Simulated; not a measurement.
SiH$_{5}$O$_{3}$F: molecular dynamics (part 1 of 5)

System: SiH$_{5}$O$_{3}$F.
Method: RKS B3LYP-D4/def2-SVP.

It belongs to a series of runs on one base structure; here: dynamics from the highest image of the converged band. Figures and captions count atoms from 1; the log counts them from 0 in places.

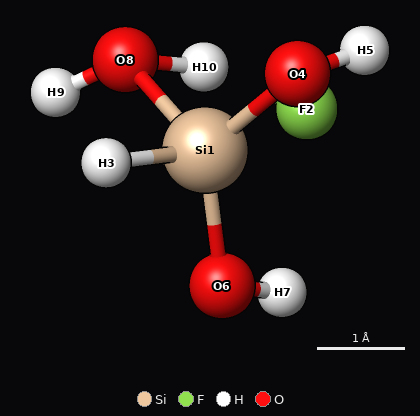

Fig. 1: The starting structure (ball-and-stick view, seen at a tilt; atoms are numbered from 1 in the order of the input). Bond lengths as drawn: H–O 0.97 to 1.09 Å, H–Si 1.48 Å and O–Si 1.65 to 1.86 Å.

The input
```yaml
crystal:
  periodic: [false, false, false]
  atoms:
    - { symbol: Si, position_ang: [0.026378, -0.366386, -0.31422] }
    - { symbol: F, position_ang: [-1.044133, -0.558807, 1.417922] }
    - { symbol: H, position_ang: [1.105088, -0.389026, -1.325904] }
    - { symbol: O, position_ang: [-0.320348, 1.241821, -0.204227] }
    - { symbol: H, position_ang: [-0.951963, 1.43404, 0.502901] }
    - { symbol: O, position_ang: [-0.974997, -1.551188, -0.892608] }
    - { symbol: H, position_ang: [-1.726316, -1.709824, -0.303602] }
    - { symbol: O, position_ang: [1.098616, -0.95456, 1.093067] }
    - { symbol: H, position_ang: [1.547792, -1.80519, 0.977464] }
    - { symbol: H, position_ang: [0.171684, -0.967782, 1.664008] }
basis:
  gaussian: { orbitals: def2-SVP }
hamiltonian:
  xc: b3lyp
  dispersion: d4
md:
  timestep: 0.5
  n_steps: 200
  ensemble: nve
  temperature: 100.0
  initial_velocities: maxwell_boltzmann
  seed: 3110
```

Run on 2 threads of Arm Neoverse V1, 24 GiB of memory available, shared host.

Run as:
```bash
dft run input.yaml --threads 2 --pin off --max-ram 3072MiB --backend cpu --events-out ev --progress --plain --runs-dir out
```

Output
```
Engine: dft, aarch64-unknown-linux-gnu
Functional definition: B3LYP
  parameter a0 = 0.2
  parameter ax = 0.72
  parameter ac = 0.81
  exchange = (1 - a0 - ax)*slater_x + ax*b88_x + a0*exact_x
  correlation = (1 - ac)*vwn_rpa_c + ac*lyp_c
1002 factors; integrals over basis functions are off by at most 4.4e-4 eV
mean field evaluation 1: about -16800.4778 eV, gradient 8.1e1 eV
mean field evaluation 2: about -16786.6779 eV, gradient 1.2e2 eV
mean field evaluation 4: about -16811.2629 eV, gradient 4.4e0 eV
mean field evaluation 8: about -16811.2997 eV, gradient 7.9e-2 eV
mean field -16811.29970811 eV, -617.8038691648 hartree, gradient 2.2e-5 eV, S^2 0.000000; 0 other end points of the search recorded, 0 dependent functions left out
the calculation of the forces begins
reference -16811.29992616 eV, -617.8038771780 hartree; 26, 26 occupied and 73, 73 virtual orbitals, 1002 factors
md step     0: t =     0.00 fs  T =   100.0 K  F+E_penalty+E_count = -16811.58088045 eV  E_kin = 0.103408 eV  conserved = -16811.47747245 eV  (24 SCF iters)
these checks for a lower state are left out or cut short: starts, cluster_reference, orbital_swaps, neighbouring_geometries, increment
1002 factors; integrals over basis functions are off by at most 4.4e-4 eV
mean field evaluation 16: about -16811.2878 eV, gradient 8.0e-1 eV
mean field -16811.29635352 eV, -617.8037458860 hartree, gradient 7.0e-6 eV, S^2 0.000000; 0 other end points of the search recorded, 0 dependent functions left out
the calculation of the forces begins
reference -16811.29657170 eV, -617.8037539041 hartree; 26, 26 occupied and 73, 73 virtual orbitals, 1002 factors
md step     1: t =     0.50 fs  T =    96.8 K  F+E_penalty+E_count = -16811.57745098 eV  E_kin = 0.100062 eV  conserved = -16811.47738871 eV  (29 SCF iters)
[... from here on the SCF iterations and repeated set-up lines of each step are left out, up to the last step ...]
md step     2: t =     1.00 fs  T =    88.3 K  F+E_penalty+E_count = -16811.56849449 eV  E_kin = 0.091327 eV  conserved = -16811.47716772 eV  (28 SCF iters)
md step     3: t =     1.50 fs  T =    77.9 K  F+E_penalty+E_count = -16811.55744281 eV  E_kin = 0.080528 eV  conserved = -16811.47691438 eV  (29 SCF iters)
md step     4: t =     2.00 fs  T =    69.1 K  F+E_penalty+E_count = -16811.54821585 eV  E_kin = 0.071463 eV  conserved = -16811.47675294 eV  (29 SCF iters)
md step     5: t =     2.50 fs  T =    64.4 K  F+E_penalty+E_count = -16811.54331581 eV  E_kin = 0.066559 eV  conserved = -16811.47675652 eV  (23 SCF iters)
md step     6: t =     3.00 fs  T =    63.6 K  F+E_penalty+E_count = -16811.54270739 eV  E_kin = 0.065803 eV  conserved = -16811.47690482 eV  (28 SCF iters)
md step     7: t =     3.50 fs  T =    64.8 K  F+E_penalty+E_count = -16811.54411595 eV  E_kin = 0.067013 eV  conserved = -16811.47710343 eV  (29 SCF iters)
md step     8: t =     4.00 fs  T =    65.0 K  F+E_penalty+E_count = -16811.54447092 eV  E_kin = 0.067229 eV  conserved = -16811.47724238 eV  (29 SCF iters)
md step     9: t =     4.50 fs  T =    62.2 K  F+E_penalty+E_count = -16811.54159295 eV  E_kin = 0.064338 eV  conserved = -16811.47725481 eV  (29 SCF iters)
md step    10: t =     5.00 fs  T =    56.2 K  F+E_penalty+E_count = -16811.53525077 eV  E_kin = 0.058110 eV  conserved = -16811.47714090 eV  (30 SCF iters)
md step    11: t =     5.50 fs  T =    48.6 K  F+E_penalty+E_count = -16811.52719345 eV  E_kin = 0.050236 eV  conserved = -16811.47695776 eV  (30 SCF iters)
md step    12: t =     6.00 fs  T =    42.0 K  F+E_penalty+E_count = -16811.52025512 eV  E_kin = 0.043460 eV  conserved = -16811.47679559 eV  (22 SCF iters)
md step    13: t =     6.50 fs  T =    38.9 K  F+E_penalty+E_count = -16811.51694477 eV  E_kin = 0.040207 eV  conserved = -16811.47673758 eV  (23 SCF iters)
md step    14: t =     7.00 fs  T =    40.0 K  F+E_penalty+E_count = -16811.51815440 eV  E_kin = 0.041335 eV  conserved = -16811.47681910 eV  (23 SCF iters)
md step    15: t =     7.50 fs  T =    44.1 K  F+E_penalty+E_count = -16811.52261602 eV  E_kin = 0.045609 eV  conserved = -16811.47700687 eV  (23 SCF iters)
md step    16: t =     8.00 fs  T =    48.6 K  F+E_penalty+E_count = -16811.52742434 eV  E_kin = 0.050212 eV  conserved = -16811.47721230 eV  (29 SCF iters)
md step    17: t =     8.50 fs  T =    50.4 K  F+E_penalty+E_count = -16811.52941362 eV  E_kin = 0.052080 eV  conserved = -16811.47733325 eV  (26 SCF iters)
md step    18: t =     9.00 fs  T =    47.8 K  F+E_penalty+E_count = -16811.52674141 eV  E_kin = 0.049438 eV  conserved = -16811.47730322 eV  (29 SCF iters)
md step    19: t =     9.50 fs  T =    41.4 K  F+E_penalty+E_count = -16811.51991389 eV  E_kin = 0.042788 eV  conserved = -16811.47712591 eV  (29 SCF iters)
md step    20: t =    10.00 fs  T =    33.7 K  F+E_penalty+E_count = -16811.51170952 eV  E_kin = 0.034828 eV  conserved = -16811.47688138 eV  (29 SCF iters)
md step    21: t =    10.50 fs  T =    28.3 K  F+E_penalty+E_count = -16811.50592531 eV  E_kin = 0.029233 eV  conserved = -16811.47669217 eV  (23 SCF iters)
md step    22: t =    11.00 fs  T =    27.9 K  F+E_penalty+E_count = -16811.50548798 eV  E_kin = 0.028830 eV  conserved = -16811.47665754 eV  (23 SCF iters)
md step    23: t =    11.50 fs  T =    33.0 K  F+E_penalty+E_count = -16811.51093633 eV  E_kin = 0.034142 eV  conserved = -16811.47679424 eV  (23 SCF iters)
md step    24: t =    12.00 fs  T =    41.7 K  F+E_penalty+E_count = -16811.52016009 eV  E_kin = 0.043131 eV  conserved = -16811.47702879 eV  (29 SCF iters)
md step    25: t =    12.50 fs  T =    50.5 K  F+E_penalty+E_count = -16811.52951465 eV  E_kin = 0.052269 eV  conserved = -16811.47724543 eV  (29 SCF iters)
md step    26: t =    13.00 fs  T =    56.3 K  F+E_penalty+E_count = -16811.53560287 eV  E_kin = 0.058253 eV  conserved = -16811.47734963 eV  (29 SCF iters)
md step    27: t =    13.50 fs  T =    57.5 K  F+E_penalty+E_count = -16811.53675976 eV  E_kin = 0.059453 eV  conserved = -16811.47730658 eV  (30 SCF iters)
md step    28: t =    14.00 fs  T =    54.6 K  F+E_penalty+E_count = -16811.53361722 eV  E_kin = 0.056470 eV  conserved = -16811.47714731 eV  (30 SCF iters)
md step    29: t =    14.50 fs  T =    50.0 K  F+E_penalty+E_count = -16811.52863062 eV  E_kin = 0.051680 eV  conserved = -16811.47695066 eV  (29 SCF iters)
md step    30: t =    15.00 fs  T =    46.5 K  F+E_penalty+E_count = -16811.52484387 eV  E_kin = 0.048034 eV  conserved = -16811.47681030 eV  (23 SCF iters)
md step    31: t =    15.50 fs  T =    46.1 K  F+E_penalty+E_count = -16811.52442901 eV  E_kin = 0.047637 eV  conserved = -16811.47679250 eV  (23 SCF iters)
md step    32: t =    16.00 fs  T =    49.1 K  F+E_penalty+E_count = -16811.52766056 eV  E_kin = 0.050758 eV  conserved = -16811.47690289 eV  (23 SCF iters)
md step    33: t =    16.50 fs  T =    53.9 K  F+E_penalty+E_count = -16811.53283335 eV  E_kin = 0.055751 eV  conserved = -16811.47708196 eV  (30 SCF iters)
md step    34: t =    17.00 fs  T =    58.0 K  F+E_penalty+E_count = -16811.53718894 eV  E_kin = 0.059955 eV  conserved = -16811.47723384 eV  (30 SCF iters)
md step    35: t =    17.50 fs  T =    59.1 K  F+E_penalty+E_count = -16811.53840395 eV  E_kin = 0.061131 eV  conserved = -16811.47727320 eV  (29 SCF iters)
md step    36: t =    18.00 fs  T =    56.8 K  F+E_penalty+E_count = -16811.53590941 eV  E_kin = 0.058741 eV  conserved = -16811.47716816 eV  (29 SCF iters)
md step    37: t =    18.50 fs  T =    52.6 K  F+E_penalty+E_count = -16811.53136925 eV  E_kin = 0.054407 eV  conserved = -16811.47696182 eV  (26 SCF iters)
md step    38: t =    19.00 fs  T =    49.5 K  F+E_penalty+E_count = -16811.52799467 eV  E_kin = 0.051236 eV  conserved = -16811.47675817 eV  (29 SCF iters)
md step    39: t =    19.50 fs  T =    50.5 K  F+E_penalty+E_count = -16811.52893070 eV  E_kin = 0.052261 eV  conserved = -16811.47667002 eV  (29 SCF iters)
md step    40: t =    20.00 fs  T =    56.8 K  F+E_penalty+E_count = -16811.53552840 eV  E_kin = 0.058776 eV  conserved = -16811.47675207 eV  (29 SCF iters)
md step    41: t =    20.50 fs  T =    67.3 K  F+E_penalty+E_count = -16811.54651033 eV  E_kin = 0.069544 eV  conserved = -16811.47696651 eV  (29 SCF iters)
md step    42: t =    21.00 fs  T =    78.7 K  F+E_penalty+E_count = -16811.55854330 eV  E_kin = 0.081335 eV  conserved = -16811.47720807 eV  (29 SCF iters)
md step    43: t =    21.50 fs  T =    87.5 K  F+E_penalty+E_count = -16811.56785124 eV  E_kin = 0.090486 eV  conserved = -16811.47736557 eV  (29 SCF iters)
md step    44: t =    22.00 fs  T =    91.5 K  F+E_penalty+E_count = -16811.57194378 eV  E_kin = 0.094569 eV  conserved = -16811.47737483 eV  (29 SCF iters)
md step    45: t =    22.50 fs  T =    90.3 K  F+E_penalty+E_count = -16811.57063561 eV  E_kin = 0.093396 eV  conserved = -16811.47723950 eV  (28 SCF iters)
md step    46: t =    23.00 fs  T =    86.0 K  F+E_penalty+E_count = -16811.56600489 eV  E_kin = 0.088982 eV  conserved = -16811.47702315 eV  (29 SCF iters)
md step    47: t =    23.50 fs  T =    81.8 K  F+E_penalty+E_count = -16811.56139560 eV  E_kin = 0.084572 eV  conserved = -16811.47682354 eV  (25 SCF iters)
md step    48: t =    24.00 fs  T =    80.4 K  F+E_penalty+E_count = -16811.55989095 eV  E_kin = 0.083160 eV  conserved = -16811.47673071 eV  (25 SCF iters)
md step    49: t =    24.50 fs  T =    83.3 K  F+E_penalty+E_count = -16811.56291476 eV  E_kin = 0.086130 eV  conserved = -16811.47678479 eV  (26 SCF iters)
md step    50: t =    25.00 fs  T =    89.6 K  F+E_penalty+E_count = -16811.56962016 eV  E_kin = 0.092667 eV  conserved = -16811.47695333 eV  (26 SCF iters)
md step    51: t =    25.50 fs  T =    96.9 K  F+E_penalty+E_count = -16811.57739829 eV  E_kin = 0.100252 eV  conserved = -16811.47714666 eV  (25 SCF iters)
md step    52: t =    26.00 fs  T =   102.5 K  F+E_penalty+E_count = -16811.58327440 eV  E_kin = 0.106013 eV  conserved = -16811.47726178 eV  (26 SCF iters)
md step    53: t =    26.50 fs  T =   104.7 K  F+E_penalty+E_count = -16811.58550491 eV  E_kin = 0.108271 eV  conserved = -16811.47723375 eV  (26 SCF iters)
md step    54: t =    27.00 fs  T =   104.0 K  F+E_penalty+E_count = -16811.58457333 eV  E_kin = 0.107502 eV  conserved = -16811.47707123 eV  (26 SCF iters)
md step    55: t =    27.50 fs  T =   102.7 K  F+E_penalty+E_count = -16811.58303330 eV  E_kin = 0.106172 eV  conserved = -16811.47686135 eV  (26 SCF iters)
md step    56: t =    28.00 fs  T =   103.9 K  F+E_penalty+E_count = -16811.58416518 eV  E_kin = 0.107439 eV  conserved = -16811.47672627 eV  (25 SCF iters)
md step    57: t =    28.50 fs  T =   109.6 K  F+E_penalty+E_count = -16811.59009864 eV  E_kin = 0.113344 eV  conserved = -16811.47675415 eV  (26 SCF iters)
md step    58: t =    29.00 fs  T =   119.5 K  F+E_penalty+E_count = -16811.60047618 eV  E_kin = 0.123534 eV  conserved = -16811.47694239 eV  (25 SCF iters)
md step    59: t =    29.50 fs  T =   130.8 K  F+E_penalty+E_count = -16811.61249811 eV  E_kin = 0.135298 eV  conserved = -16811.47719975 eV  (25 SCF iters)
md step    60: t =    30.00 fs  T =   140.1 K  F+E_penalty+E_count = -16811.62231450 eV  E_kin = 0.144912 eV  conserved = -16811.47740279 eV  (25 SCF iters)
md step    61: t =    30.50 fs  T =   144.5 K  F+E_penalty+E_count = -16811.62692641 eV  E_kin = 0.149466 eV  conserved = -16811.47746042 eV  (25 SCF iters)
md step    62: t =    31.00 fs  T =   143.4 K  F+E_penalty+E_count = -16811.62561873 eV  E_kin = 0.148272 eV  conserved = -16811.47734653 eV  (25 SCF iters)
md step    63: t =    31.50 fs  T =   138.5 K  F+E_penalty+E_count = -16811.62036845 eV  E_kin = 0.143265 eV  conserved = -16811.47710392 eV  (25 SCF iters)
md step    64: t =    32.00 fs  T =   133.8 K  F+E_penalty+E_count = -16811.61515206 eV  E_kin = 0.138325 eV  conserved = -16811.47682711 eV  (25 SCF iters)
md step    65: t =    32.50 fs  T =   133.3 K  F+E_penalty+E_count = -16811.61443481 eV  E_kin = 0.137806 eV  conserved = -16811.47662867 eV  (26 SCF iters)
md step    66: t =    33.00 fs  T =   140.0 K  F+E_penalty+E_count = -16811.62139627 eV  E_kin = 0.144802 eV  conserved = -16811.47659401 eV  (26 SCF iters)
md step    67: t =    33.50 fs  T =   154.6 K  F+E_penalty+E_count = -16811.63661217 eV  E_kin = 0.159871 eV  conserved = -16811.47674102 eV  (25 SCF iters)
md step    68: t =    34.00 fs  T =   174.8 K  F+E_penalty+E_count = -16811.65780688 eV  E_kin = 0.180799 eV  conserved = -16811.47700768 eV  (26 SCF iters)
md step    69: t =    34.50 fs  T =   196.9 K  F+E_penalty+E_count = -16811.68084855 eV  E_kin = 0.203571 eV  conserved = -16811.47727727 eV  (25 SCF iters)
md step    70: t =    35.00 fs  T =   216.8 K  F+E_penalty+E_count = -16811.70157252 eV  E_kin = 0.224139 eV  conserved = -16811.47743327 eV  (26 SCF iters)
md step    71: t =    35.50 fs  T =   232.2 K  F+E_penalty+E_count = -16811.71757455 eV  E_kin = 0.240155 eV  conserved = -16811.47741936 eV  (26 SCF iters)
md step    72: t =    36.00 fs  T =   243.5 K  F+E_penalty+E_count = -16811.72905392 eV  E_kin = 0.251781 eV  conserved = -16811.47727312 eV  (26 SCF iters, 3 dispersion substeps)
md step    73: t =    36.50 fs  T =   252.5 K  F+E_penalty+E_count = -16811.73822023 eV  E_kin = 0.261115 eV  conserved = -16811.47710496 eV  (25 SCF iters, 3 dispersion substeps)
md step    74: t =    37.00 fs  T =   261.7 K  F+E_penalty+E_count = -16811.74761368 eV  E_kin = 0.270589 eV  conserved = -16811.47702491 eV  (26 SCF iters, 3 dispersion substeps)
md step    75: t =    37.50 fs  T =   272.1 K  F+E_penalty+E_count = -16811.75844192 eV  E_kin = 0.281373 eV  conserved = -16811.47706847 eV  (26 SCF iters, 3 dispersion substeps)
md step    76: t =    38.00 fs  T =   283.2 K  F+E_penalty+E_count = -16811.77004094 eV  E_kin = 0.292862 eV  conserved = -16811.47717884 eV  (25 SCF iters, 3 dispersion substeps)
md step    77: t =    38.50 fs  T =   293.5 K  F+E_penalty+E_count = -16811.78072084 eV  E_kin = 0.303464 eV  conserved = -16811.47725677 eV  (26 SCF iters, 3 dispersion substeps)
md step    78: t =    39.00 fs  T =   301.8 K  F+E_penalty+E_count = -16811.78927559 eV  E_kin = 0.312047 eV  conserved = -16811.47722816 eV  (26 SCF iters, 3 dispersion substeps)
md step    79: t =    39.50 fs  T =   308.5 K  F+E_penalty+E_count = -16811.79613432 eV  E_kin = 0.319051 eV  conserved = -16811.47708359 eV  (25 SCF iters, 3 dispersion substeps)
md step    80: t =    40.00 fs  T =   315.9 K  F+E_penalty+E_count = -16811.80352218 eV  E_kin = 0.326642 eV  conserved = -16811.47688038 eV  (26 SCF iters, 3 dispersion substeps)
md step    81: t =    40.50 fs  T =   326.7 K  F+E_penalty+E_count = -16811.81457289 eV  E_kin = 0.337854 eV  conserved = -16811.47671887 eV  (26 SCF iters, 3 dispersion substeps)
md step    82: t =    41.00 fs  T =   343.4 K  F+E_penalty+E_count = -16811.83176889 eV  E_kin = 0.355068 eV  conserved = -16811.47670078 eV  (25 SCF iters, 3 dispersion substeps)
md step    83: t =    41.50 fs  T =   366.0 K  F+E_penalty+E_count = -16811.85537694 eV  E_kin = 0.378498 eV  conserved = -16811.47687869 eV  (25 SCF iters, 3 dispersion substeps)
md step    84: t =    42.00 fs  T =   392.1 K  F+E_penalty+E_count = -16811.88266838 eV  E_kin = 0.405451 eV  conserved = -16811.47721756 eV  (25 SCF iters, 3 dispersion substeps)
md step    85: t =    42.50 fs  T =   416.7 K  F+E_penalty+E_count = -16811.90850411 eV  E_kin = 0.430912 eV  conserved = -16811.47759241 eV  (25 SCF iters, 3 dispersion substeps)
md step    86: t =    43.00 fs  T =   434.7 K  F+E_penalty+E_count = -16811.92729444 eV  E_kin = 0.449463 eV  conserved = -16811.47783154 eV  (25 SCF iters, 3 dispersion substeps)
md step    87: t =    43.50 fs  T =   442.8 K  F+E_penalty+E_count = -16811.93564291 eV  E_kin = 0.457850 eV  conserved = -16811.47779290 eV  (24 SCF iters, 3 dispersion substeps)
md step    88: t =    44.00 fs  T =   442.0 K  F+E_penalty+E_count = -16811.93446583 eV  E_kin = 0.457016 eV  conserved = -16811.47745020 eV  (25 SCF iters, 3 dispersion substeps)
md step    89: t =    44.50 fs  T =   437.4 K  F+E_penalty+E_count = -16811.92928238 eV  E_kin = 0.452338 eV  conserved = -16811.47694450 eV  (25 SCF iters, 3 dispersion substeps)
md step    90: t =    45.00 fs  T =   436.6 K  F+E_penalty+E_count = -16811.92798111 eV  E_kin = 0.451443 eV  conserved = -16811.47653771 eV  (25 SCF iters, 3 dispersion substeps)
md step    91: t =    45.50 fs  T =   445.2 K  F+E_penalty+E_count = -16811.93683587 eV  E_kin = 0.460376 eV  conserved = -16811.47645940 eV  (26 SCF iters, 3 dispersion substeps)
md step    92: t =    46.00 fs  T =   464.5 K  F+E_penalty+E_count = -16811.95706927 eV  E_kin = 0.480322 eV  conserved = -16811.47674698 eV  (25 SCF iters, 3 dispersion substeps)
md step    93: t =    46.50 fs  T =   490.3 K  F+E_penalty+E_count = -16811.98428363 eV  E_kin = 0.507059 eV  conserved = -16811.47722416 eV  (25 SCF iters, 3 dispersion substeps)
md step    94: t =    47.00 fs  T =   515.9 K  F+E_penalty+E_count = -16812.01108104 eV  E_kin = 0.533446 eV  conserved = -16811.47763454 eV  (25 SCF iters, 3 dispersion substeps)
md step    95: t =    47.50 fs  T =   534.9 K  F+E_penalty+E_count = -16812.03095680 eV  E_kin = 0.553158 eV  conserved = -16811.47779831 eV  (25 SCF iters, 3 dispersion substeps)
md step    96: t =    48.00 fs  T =   544.9 K  F+E_penalty+E_count = -16812.04112483 eV  E_kin = 0.563444 eV  conserved = -16811.47768082 eV  (25 SCF iters, 3 dispersion substeps)
md step    97: t =    48.50 fs  T =   547.2 K  F+E_penalty+E_count = -16812.04317451 eV  E_kin = 0.565809 eV  conserved = -16811.47736572 eV  (25 SCF iters, 3 dispersion substeps)
md step    98: t =    49.00 fs  T =   546.2 K  F+E_penalty+E_count = -16812.04184747 eV  E_kin = 0.564851 eV  conserved = -16811.47699622 eV  (25 SCF iters, 3 dispersion substeps)
md step    99: t =    49.50 fs  T =   547.5 K  F+E_penalty+E_count = -16812.04282375 eV  E_kin = 0.566108 eV  conserved = -16811.47671575 eV  (26 SCF iters, 3 dispersion substeps)
md step   100: t =    50.00 fs  T =   554.9 K  F+E_penalty+E_count = -16812.05045851 eV  E_kin = 0.573838 eV  conserved = -16811.47662042 eV  (28 SCF iters, 3 dispersion substeps)
md step   101: t =    50.50 fs  T =   570.1 K  F+E_penalty+E_count = -16812.06625342 eV  E_kin = 0.589525 eV  conserved = -16811.47672848 eV  (28 SCF iters, 3 dispersion substeps)
md step   102: t =    51.00 fs  T =   591.4 K  F+E_penalty+E_count = -16812.08854883 eV  E_kin = 0.611568 eV  conserved = -16811.47698053 eV  (28 SCF iters, 3 dispersion substeps)
md step   103: t =    51.50 fs  T =   615.2 K  F+E_penalty+E_count = -16812.11343529 eV  E_kin = 0.636163 eV  conserved = -16811.47727278 eV  (28 SCF iters, 3 dispersion substeps)
md step   104: t =    52.00 fs  T =   637.2 K  F+E_penalty+E_count = -16812.13638604 eV  E_kin = 0.658883 eV  conserved = -16811.47750254 eV  (28 SCF iters, 3 dispersion substeps)
md step   105: t =    52.50 fs  T =   654.0 K  F+E_penalty+E_count = -16812.15389327 eV  E_kin = 0.676289 eV  conserved = -16811.47760412 eV  (28 SCF iters, 3 dispersion substeps)
md step   106: t =    53.00 fs  T =   664.3 K  F+E_penalty+E_count = -16812.16452669 eV  E_kin = 0.686964 eV  conserved = -16811.47756267 eV  (25 SCF iters, 3 dispersion substeps)
md step   107: t =    53.50 fs  T =   669.0 K  F+E_penalty+E_count = -16812.16918888 eV  E_kin = 0.691787 eV  conserved = -16811.47740180 eV  (25 SCF iters, 3 dispersion substeps)
md step   108: t =    54.00 fs  T =   670.7 K  F+E_penalty+E_count = -16812.17071816 eV  E_kin = 0.693552 eV  conserved = -16811.47716665 eV  (24 SCF iters, 3 dispersion substeps)
md step   109: t =    54.50 fs  T =   673.2 K  F+E_penalty+E_count = -16812.17309057 eV  E_kin = 0.696165 eV  conserved = -16811.47692528 eV  (26 SCF iters, 3 dispersion substeps)
md step   110: t =    55.00 fs  T =   680.3 K  F+E_penalty+E_count = -16812.18023329 eV  E_kin = 0.703451 eV  conserved = -16811.47678271 eV  (26 SCF iters, 3 dispersion substeps)
md step   111: t =    55.50 fs  T =   693.9 K  F+E_penalty+E_count = -16812.19435329 eV  E_kin = 0.717506 eV  conserved = -16811.47684759 eV  (24 SCF iters, 3 dispersion substeps)
md step   112: t =    56.00 fs  T =   712.9 K  F+E_penalty+E_count = -16812.21437212 eV  E_kin = 0.737242 eV  conserved = -16811.47712970 eV  (25 SCF iters, 3 dispersion substeps)
```

Cost: the B3LYP-D4/def2-SVP dynamics run behind this (10 atoms in its input) needed 7.2 min of wall time on 2 threads of Arm Neoverse V1. The machine was shared, and the program was a development build.
